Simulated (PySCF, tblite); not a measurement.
**C₅H₉ClF₂Ge: geometry, infrared bands and NMR shifts**

Aim: predict the infrared bands and NMR shifts of C₅H₉ClF₂Ge (`FC[C@@]1(Cl)[GeH2][CH2]C[C@@H]1F`).

The runs use tblite 0.8.0 and PySCF 2.14.0, with density-fitted response routines of our own; the level of theory stands in each step. All values are computed, except where a source is named. Atoms count from 0, in the outputs and in this text.

## (1) The starting structure

18 atoms, charge 0, multiplicity 1; geometry from: force field or distance geometry start.

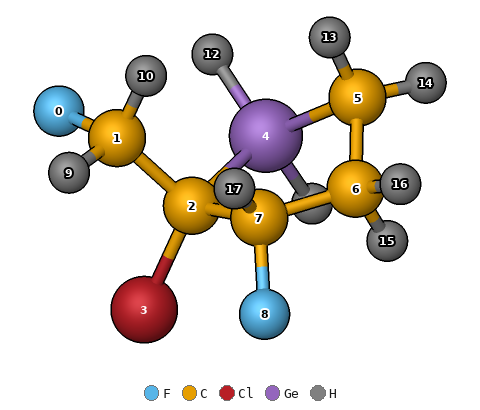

As it starts; fluorine blue, carbon amber, chlorine red, germanium purple, hydrogen grey, atoms numbered.

## (2) Relaxing the molecule with GFN2-xTB

The job: settings as JSON, then the geometry in Å.

```
{"job": {"kind": "relax", "xc": "GFN2-xTB", "basis": "xTB"}, "charge": 0, "multiplicity": 1}
F      2.590500    -1.418800     0.233800
C      1.951900    -0.179000     0.287800
C      0.799200    -0.083100    -0.678300
Cl     1.320500    -0.295500    -2.347400
Ge    -0.454100    -1.492300    -0.094700
C     -1.492200    -0.224100     0.968700
C     -1.357800     0.925400    -0.002300
C      0.047000     1.170800    -0.389500
F     -0.021900     1.841700    -1.610700
H      2.744300     0.561900     0.010100
H      1.655400     0.074000     1.332700
H     -1.303200    -1.994400    -1.289200
H      0.214700    -2.588800     0.728600
H     -0.977700    -0.031600     1.941600
H     -2.528700    -0.567500     1.094200
H     -1.943200     0.612500    -0.895800
H     -1.830000     1.832300     0.405800
H      0.576500     1.862900     0.293000
```

Started as:

```bash
$ OMP_NUM_THREADS=1 python probes_run.py task.json out
```

The driver reads the jobs from task.json and runs them one after another.

Standard output:

```text
step      E/eV     max force
  0    -849.21945    2.379
  1    -849.48282    1.043
  2    -849.58118    0.642
  3    -849.62241    0.415
  4    -849.64997    0.428
  5    -849.66707    0.345
  6    -849.67948    0.244
  7    -849.68970    0.217
  8    -849.69847    0.218
  9    -849.70550    0.203
 10    -849.71110    0.152
 11    -849.71542    0.138
 12    -849.71866    0.161
 13    -849.72145    0.132
 14    -849.72390    0.109
 15    -849.72573    0.092
 16    -849.72710    0.082
 17    -849.72843    0.080
 18    -849.73003    0.103
 19    -849.73195    0.120
 20    -849.73399    0.111
 21    -849.73612    0.123
 22    -849.73875    0.147
 23    -849.74207    0.207
 24    -849.74584    0.225
 25    -849.74963    0.183
 26    -849.75333    0.145
 27    -849.75731    0.138
 28    -849.76178    0.187
 29    -849.76605    0.178
 30    -849.76990    0.193
 31    -849.77439    0.205
 32    -849.77792    0.276
 33    -849.78375    0.275
 34    -849.78973    0.214
 35    -849.80568    0.288
 36    -849.81176    0.246
 37    -849.82500    0.310
 38    -849.83593    0.341
 39    -849.84582    0.319
 40    -849.86047    0.299
 41    -849.87529    0.264
 42    -849.88424    0.251
 43    -849.89473    0.213
 44    -849.90428    0.299
 45    -849.90264    0.510
 46    -849.92066    0.258
 47    -849.92775    0.190
 48    -849.93751    0.184
 49    -849.94607    0.244
 50    -849.95430    0.208
 51    -849.96055    0.155
 52    -849.96401    0.158
 53    -849.96694    0.167
 54    -849.96978    0.145
 55    -849.97261    0.105
 56    -849.97451    0.124
 57    -849.97705    0.165
 58    -849.97970    0.150
 59    -849.98249    0.094
 60    -849.98447    0.098
 61    -849.98599    0.095
 62    -849.98747    0.097
 63    -849.98889    0.089
 64    -849.98991    0.068
 65    -849.99050    0.052
 66    -849.99091    0.060
 67    -849.99134    0.050
 68    -849.99182    0.052
 69    -849.99237    0.066
 70    -849.99302    0.071
 71    -849.99380    0.073
 72    -849.99461    0.063
 73    -849.99528    0.048
 74    -849.99580    0.050
 75    -849.99629    0.058
 76    -849.99687    0.060
 77    -849.99757    0.060
 78    -849.99830    0.058
 79    -849.99904    0.069
 80    -849.99978    0.079
 81    -850.00049    0.065
 82    -850.00103    0.049
 83    -850.00141    0.052
 84    -850.00175    0.047
 85    -850.00216    0.038
 86    -850.00246    0.038
 87    -850.00280    0.032
 88    -850.00297    0.035
 89    -850.00310    0.031
 90    -850.00323    0.028
 91    -850.00339    0.028
 92    -850.00357    0.032
 93    -850.00374    0.040
 94    -850.00392    0.045
 95    -850.00417    0.045
 96    -850.00457    0.052
 97    -850.00521    0.076
 98    -850.00617    0.096
 99    -850.00749    0.123
100    -850.00936    0.122
101    -850.00973    0.359
102    -850.01485    0.242
103    -850.01974    0.230
104    -850.01626    0.736
105    -850.01773    0.321
106    -850.03009    0.200
107    -850.03700    0.099
108    -850.03861    0.400
109    -850.04406    0.148
110    -850.04818    0.121
111    -850.05491    0.119
112    -850.05634    0.081
113    -850.05705    0.040
114    -850.05730    0.041
115    -850.05749    0.032
116    -850.05776    0.033
117    -850.05793    0.032
118    -850.05814    0.025
119    -850.05825    0.018
120    -850.05831    0.015
121    -850.05835    0.013
122    -850.05838    0.010
123    -850.05840    0.013
124    -850.05842    0.012
125    -850.05843    0.007
```

Hardware: 1 thread of Arm Neoverse V1, shared host.

Relaxation path: (not every step is listed)

```
step  energy from step 0 (eV)  largest force (eV/Å)
   0                   0.0000                2.3787
   1                  -0.2634                1.0432
   2                  -0.3617                0.6423
   3                  -0.4030                0.4146
   4                  -0.4305                0.4278
   5                  -0.4476                0.3450
   6                  -0.4600                0.2437
   7                  -0.4702                0.2175
   8                  -0.4790                0.2178
  19                  -0.5125                0.1203
  30                  -0.5504                0.1934
  41                  -0.6558                0.2639
  52                  -0.7446                0.1582
  63                  -0.7694                0.0889
  74                  -0.7763                0.0500
  85                  -0.7827                0.0376
  96                  -0.7851                0.0516
 107                  -0.8175                0.0992
 118                  -0.8387                0.0253
 120                  -0.8389                0.0153
 121                  -0.8389                0.0128
 122                  -0.8389                0.0102
 123                  -0.8389                0.0131
 124                  -0.8390                0.0120
 125                  -0.8390                0.0068
```

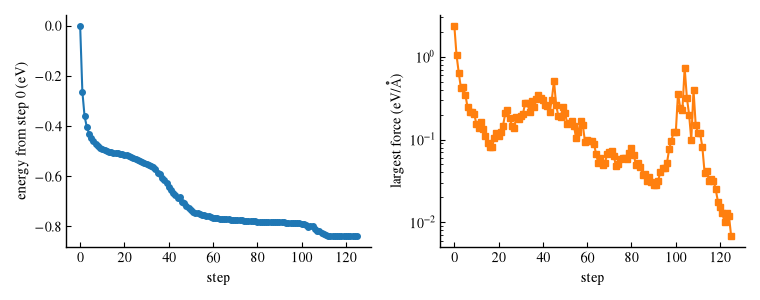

Energy and force, step by step.

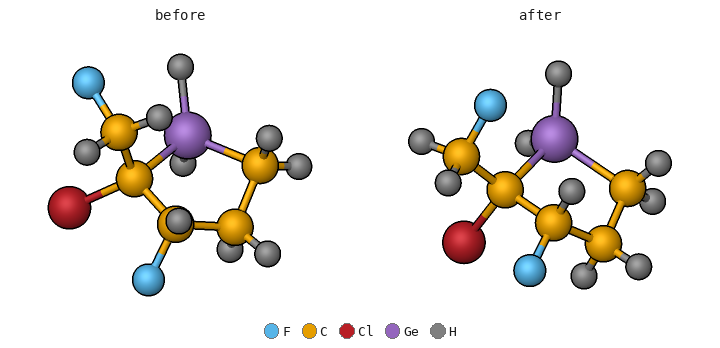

Before and after, at one scale.

Distances of close pairs at the start and the end, largest changes first:

```
   bond  before (Å)  after (Å)  change (Å)
Ge4–H11       1.549      1.500      -0.049
  C6–C7       1.478      1.523      +0.046
 Ge4–C5       1.954      1.989      +0.036
  C2–C7       1.490      1.521      +0.031
 C2–Ge4       1.974      2.002      +0.028
  C1–H9       1.120      1.093      -0.027
 C5–H13       1.117      1.091      -0.026
Ge4–H12       1.526      1.501      -0.025
```

The final coordinates are the input of the step that follows.

## (3) Vibrational analysis with GFN2-xTB

The job: settings as JSON, then the geometry in Å.

```
{"job": {"kind": "ir", "xc": "GFN2-xTB", "basis": "xTB"}, "charge": 0, "multiplicity": 1}
F      2.335671    -0.575327     1.086072
C      2.230980    -0.114380    -0.210001
C      0.759050    -0.055820    -0.546189
Cl     0.581241     0.037277    -2.315593
Ge    -0.358194    -1.588034     0.095904
C     -1.827842    -0.355121     0.623167
C     -1.442645     0.977581    -0.016412
C      0.067942     1.134275     0.102290
F      0.486492     2.325049    -0.449216
H      2.760448    -0.828174    -0.845944
H      2.711913     0.868237    -0.251562
H     -0.635866    -2.502049    -1.060788
H      0.269621    -2.360495     1.219169
H     -1.849596    -0.256788     1.709514
H     -2.817127    -0.672082     0.301156
H     -1.702873     0.986301    -1.076470
H     -1.944395     1.819501     0.462690
H      0.366419     1.166367     1.160556
```

Standard output:

```text
mode    cm-1     km/mol
  1      64.6      1.83
  2      87.3      4.95
  3     145.9      2.98
  4     157.7      5.30
  5     162.6      2.20
  6     201.0      0.20
  7     232.0      5.18
  8     297.7     21.15
  9     336.8      2.33
 10     384.6     19.74
 11     425.1     11.50
 12     460.6     22.92
 13     518.6      4.68
 14     546.0      5.73
 15     583.4      4.65
 16     608.4     55.21
 17     639.5    129.76
 18     762.4     45.90
 19     804.6     21.16
 20     809.1    142.97
 21     866.4      4.73
 22     961.2      7.05
 23     993.1     22.77
 24    1015.2     46.29
 25    1031.8     21.83
 26    1067.1     72.07
 27    1083.6     11.22
 28    1123.5     11.89
 29    1154.2      2.66
 30    1169.8     14.99
 31    1199.2      2.81
 32    1239.0      1.82
 33    1276.7      1.74
 34    1291.5     13.85
 35    1302.9      3.11
 36    1327.3      9.26
 37    1445.2      2.10
 38    1449.3      2.38
 39    1485.1     12.18
 40    1974.8    160.48
 41    2044.6    426.99
 42    2883.8     31.56
 43    2950.7     16.94
 44    2964.9     11.20
 45    2970.0     22.20
 46    2986.3     47.68
 47    2994.9     21.30
 48    3007.6     17.93
```

Hardware: 1 thread of Arm Neoverse V1, shared host.

The strongest bands and the atoms that carry them (share of the mass-weighted mode):

| cm⁻¹ | km/mol | atoms |
| --- | --- | --- |
| 608 | 55.2 | H11 47 %, C7 12 % |
| 640 | 129.8 | H12 43 % |
| 809 | 143.0 | H11 46 %, H12 41 % |
| 1015 | 46.3 | C1 51 %, F0 35 % |
| 1067 | 72.1 | C7 33 %, H16 17 %, F8 12 %, H17 11 % |
| 1975 | 160.5 | H12 57 %, H11 42 % |
| 2045 | 427.0 | H11 56 %, H12 42 % |
| 2986 | 47.7 | H15 53 %, H16 32 % |

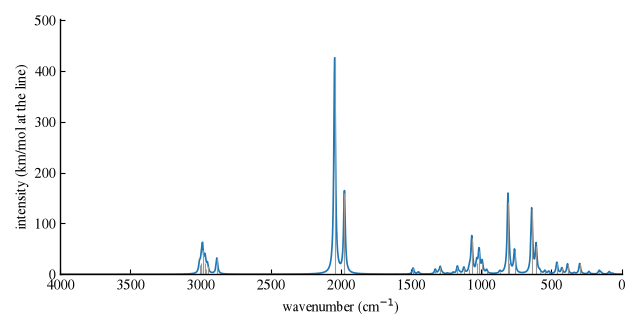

The infrared spectrum from these modes, unscaled. Lines are broadened to a width of 14 cm⁻¹ (Lorentzian).

## (4) NMR shieldings: PBE0/pcSseg-1

Settings changed since step 3:

```diff
@@ -1,2 +1,2 @@
-{"job": {"kind": "ir", "xc": "GFN2-xTB", "basis": "xTB"}, "charge": 0, "multiplicity": 1}
+{"job": {"kind": "nmr", "xc": "PBE0", "basis": "pcSseg-1"}, "charge": 0, "multiplicity": 1}
 F      2.335671    -0.575327     1.086072
```

Level: GIAO PBE0/pcSseg-1 NMR shielding, non-relativistic, gas phase.

Standard output:

```text
coarse grid: 72480 points
cycle   1  E = -2931.5998438603  dE =  4.540e-01  |g| = 1.061e+00  |ddm| = 3.956e+00
cycle   2  E = -2931.5105806788  dE =  8.926e-02  |g| = 1.268e+00  |ddm| = 1.474e+00
cycle   3  E = -2931.7107131242  dE = -2.001e-01  |g| = 1.658e-01  |ddm| = 1.013e+00
cycle   4  E = -2931.7147913291  dE = -4.078e-03  |g| = 7.125e-02  |ddm| = 1.773e-01
cycle   5  E = -2931.7155896697  dE = -7.983e-04  |g| = 9.907e-03  |ddm| = 6.217e-02
cycle   6  E = -2931.7156105266  dE = -2.086e-05  |g| = 3.805e-03  |ddm| = 1.356e-02
cycle   7  E = -2931.7156133877  dE = -2.861e-06  |g| = 7.622e-04  |ddm| = 4.056e-03
final grid: 152384 points
cycle   8  E = -2931.7156758357  dE = -4.124e-08  |g| = 1.021e-03  |ddm| = 3.092e-03
cycle   9  E = -2931.7156756339  dE =  2.017e-07  |g| = 1.450e-03  |ddm| = 2.372e-03
cycle  10  E = -2931.7156760347  dE = -4.008e-07  |g| = 1.257e-04  |ddm| = 1.390e-03
cycle  11  E = -2931.7156760376  dE = -2.908e-09  |g| = 2.824e-05  |ddm| = 1.291e-04
cycle  12  E = -2931.7156760378  dE = -1.178e-10  |g| = 5.399e-06  |ddm| = 2.562e-05
converged SCF energy = -2931.7156760378

GIAO shielding tensors (ppm)
atom      isotropic    diamagn.    paramagn.     s11        s22        s33       span
  0 F      394.932     475.946     -81.015    329.398    389.081    466.317    136.919
  1 C      100.803     237.974    -137.171     66.138     81.633    154.637     88.499
  2 C      123.354     250.987    -127.633    102.726    119.809    147.527     44.801
  3 Cl     831.454    1147.773    -316.318    717.094    742.741   1034.528    317.434
  4 Ge    1419.870    2754.578   -1334.708   1315.333   1409.703   1534.576    219.243
  5 C      181.893     250.029     -68.137    170.376    179.090    196.212     25.836
  6 C      153.646     247.980     -94.334    125.893    162.592    172.452     46.558
  7 C       89.208     242.542    -153.335     48.968     77.971    140.683     91.714
  8 F      393.212     472.159     -78.947    367.070    403.810    408.755     41.686
  9 H       26.895      28.619      -1.724     22.045     27.834     30.804      8.759
 10 H       26.482      27.786      -1.304     22.336     27.076     30.034      7.698
 11 H       27.413      29.172      -1.759     20.478     22.986     38.775     18.297
 12 H       26.909      28.849      -1.939     19.605     22.472     38.651     19.046
 13 H       30.804      29.712       1.092     25.476     27.516     39.418     13.942
 14 H       30.401      28.688       1.714     25.304     26.626     39.275     13.971
 15 H       29.167      30.150      -0.983     24.969     29.210     33.322      8.353
 16 H       29.408      28.970       0.438     23.755     27.436     37.034     13.279
 17 H       26.866      30.820      -3.954     24.406     26.849     29.341      4.935
```

Run time: 72 s. Hardware: 1 thread of Arm Neoverse V1, shared host; peak memory 1 GiB.

Shifts follow as δ = σ(reference) − σ, with reference shieldings (ppm) from runs at the same level and on the same kind of geometry: ¹H TMS 31.72, ¹³C TMS 186.9, ¹⁹F CFCl3 170.9, ⁷³Ge GeMe4 1331, ³⁵Cl HCl 950. The references are single molecules in the gas phase, so shifts against H2O, NH3, PH3, H3PO4 or CFCl3 are not on the usual liquid scales and can be off by tens of ppm.

| atoms | environment | σ (ppm) | δ (ppm) |
| --- | --- | --- | --- |
| C7 | sp3 CH bonded to F | 89.2 | 97.7 |
| C1 | sp3 CH2 bonded to F | 100.8 | 86.1 |
| C2 | fully substituted sp3 carbon bonded to Cl and Ge | 123.4 | 63.6 |
| C6 | sp3 CH2 in a ring | 153.6 | 33.3 |
| C5 | sp3 CH2 bonded to Ge | 181.9 | 5.0 |
| H10 | hydrogen on an sp3 CH2 bonded to F | 26.48 | 5.23 |
| H17 | hydrogen on an sp3 CH bonded to F | 26.87 | 4.85 |
| H9 | hydrogen on an sp3 CH2 bonded to F | 26.89 | 4.82 |
| H12 | hydrogen on a germanium bonded to 2 C, in a 5-membered ring | 26.91 | 4.81 |
| H11 | hydrogen on a germanium bonded to 2 C, in a 5-membered ring | 27.41 | 4.30 |
| H15 | hydrogen on an sp3 CH2 in a ring | 29.17 | 2.55 |
| H16 | hydrogen on an sp3 CH2 in a ring | 29.41 | 2.31 |
| H14 | hydrogen on an sp3 CH2 bonded to Ge | 30.40 | 1.32 |
| H13 | hydrogen on an sp3 CH2 bonded to Ge | 30.80 | 0.91 |
| F8 | fluorine on an sp3 carbon | 393.2 | -222.3 |
| F0 | fluorine on an sp3 carbon | 394.9 | -224.0 |
| Cl3 | chlorine bonded to C | 831 | 118 |
| Ge4 | germanium bonded to 2 C, 2 H, in a 5-membered ring | 1420 | -89 |

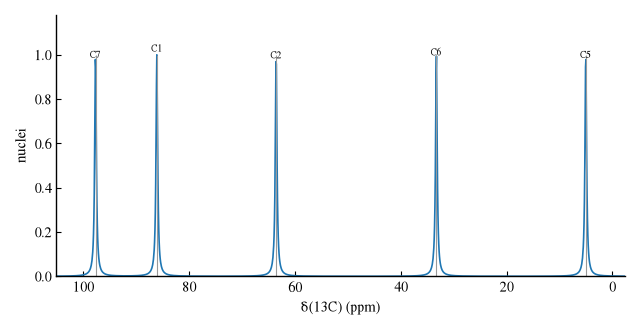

¹³C lines at the computed shifts, without couplings. Lines are broadened to a width of 0.37 ppm (Lorentzian).

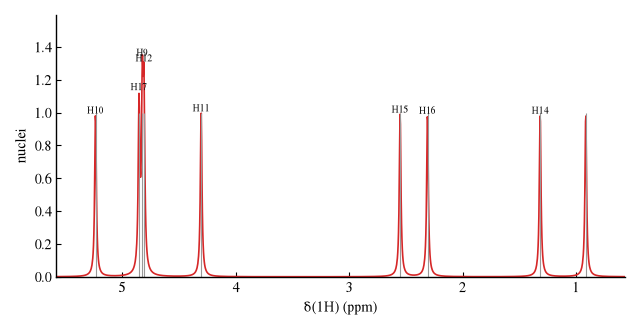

¹H lines at the computed shifts, without couplings. Lines are broadened to a width of 0.02 ppm (Lorentzian).

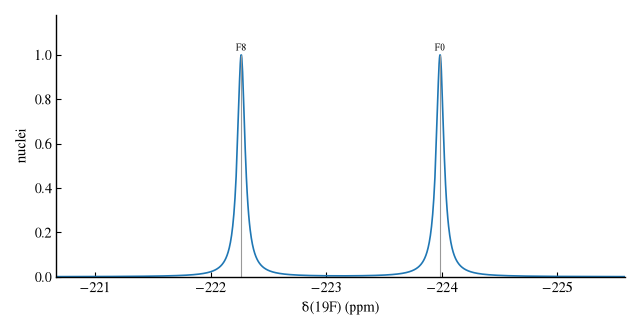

¹⁹F lines at the computed shifts, without couplings. Lines are broadened to a width of 0.08 ppm (Lorentzian).

Charges from the same density, by scheme (e):

```csv
atoms,Mulliken,IAO,Hirshfeld,ESP fit
F0,-0.34,-0.33,-0.11,-0.20
C1,0.35,0.04,0.01,-0.08
C2,-0.80,-0.22,-0.05,-0.18
Cl3,-0.04,-0.09,-0.04,-0.10
Ge4,0.53,0.62,0.33,0.43
C5,-0.47,-0.50,-0.14,-0.43
C6,-0.17,-0.27,-0.09,-0.08
C7,0.31,0.17,0.05,0.17
F8,-0.32,-0.32,-0.11,-0.25
```

Mulliken charges:

F0 -0.34; C1 0.35; C2 -0.80; Cl3 -0.04; Ge4 0.53; C5 -0.47; C6 -0.17; C7 0.31; F8 -0.32; H9 0.12; H10 0.13; H11 0.01; H12 0.01; H13 0.15; H14 0.15; H15 0.14; H16 0.14; H17 0.11

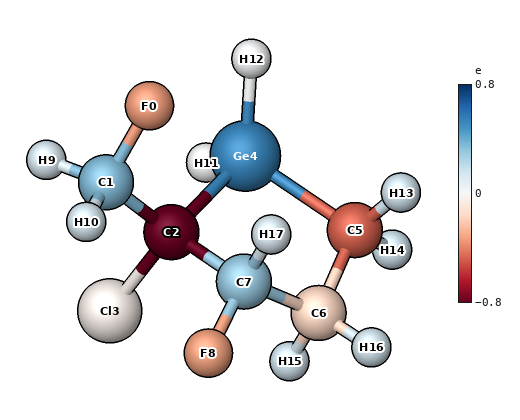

Mulliken charges, as colours on the atoms.

Mayer bond orders: F0–C1 0.88, C1–C2 0.97, C2–Cl3 1.05, C2–Ge4 0.75, Ge4–C5 0.96, C5–C6 1.00, C6–C7 1.01, C7–F8 0.89, C7–C2 0.89.

Ring of atoms C2, Ge4, C5, C6, C7: NICS(0) -6.4, NICS(1) -4.1, NICS(1)zz -0.1 ppm (means of both faces; NICS(1) differs between them: -5.2 and -3.0).

The fields below are evaluated on a grid from the run's orbitals.

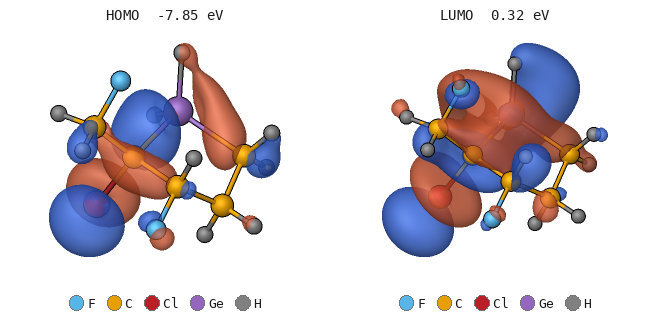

PBE0/pcSseg-1 orbitals near the gap, drawn at the value that encloses 70 % of each; the two colours are the two signs.

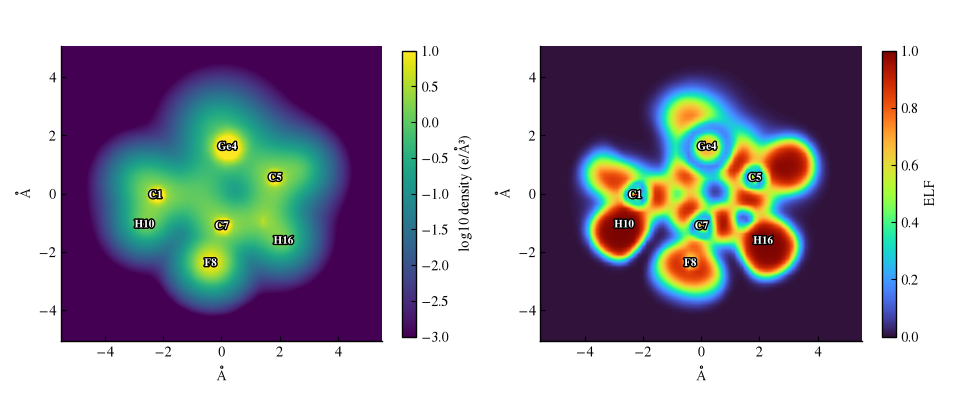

Density (left) and ELF (right) in a plane through or near 7 of the atoms.

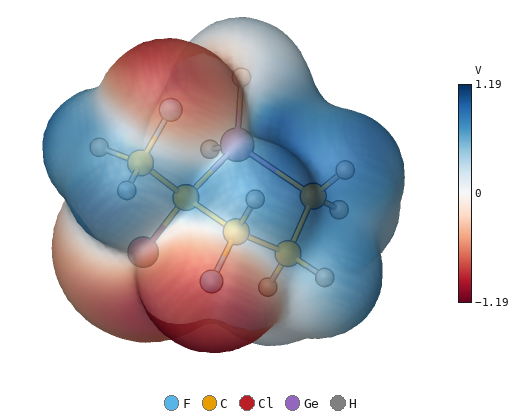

The potential that a unit positive charge feels on the 0.002 e/bohr³ surface, from -1.04 V near F8 to 1.19 V near Ge4.

## (5) Results

| quantity | value |
| --- | --- |
| strongest single infrared mode (GFN2-xTB) | 2045 cm⁻¹, 427 km/mol |
| zero-point energy (GFN2-xTB) | 79.3 kcal/mol |
| ¹³C shifts against TMS (PBE0/pcSseg-1) | 97.7, 86.1, 63.6, 33.3, 5.0 ppm |
| ¹H shifts against TMS (PBE0/pcSseg-1) | 5.23, 4.85, 4.82, 4.81, 4.30, 2.55, 2.31, 1.32, 0.91 ppm |
| ¹⁹F shifts against CFCl3 (PBE0/pcSseg-1) | -222.3, -224.0 ppm |
| ³⁵Cl shifts against HCl (PBE0/pcSseg-1) | 118 ppm |
| ⁷³Ge shifts against GeMe4 (PBE0/pcSseg-1) | -89 ppm |
| surface potential, least and greatest | -1.04 V and 1.19 V |

What this shows: Relaxing lowered the energy by 0.839 eV in 125 steps; the close pair that moved most is Ge4–H11, from 1.549 to 1.500 Å. No mode is imaginary among the 48: a minimum at this level. The strongest single mode, at 2045 cm⁻¹, moves mainly H11 and H12. GFN2-xTB is a fitted tight-binding method: band positions and strengths are rough. Its intensities can rank the bands wrongly. C7 (sp3 CH bonded to F) lies farthest downfield among carbon, at 97.7 ppm; pulled downfield by the heteroatom. At PBE0/pcSseg-1: The widest tensor belongs to Cl3: span 317 ppm, with a paramagnetic part of -316 ppm. Spin-orbit coupling is left out, which matters for shieldings and couplings at and beside the heavy atoms.
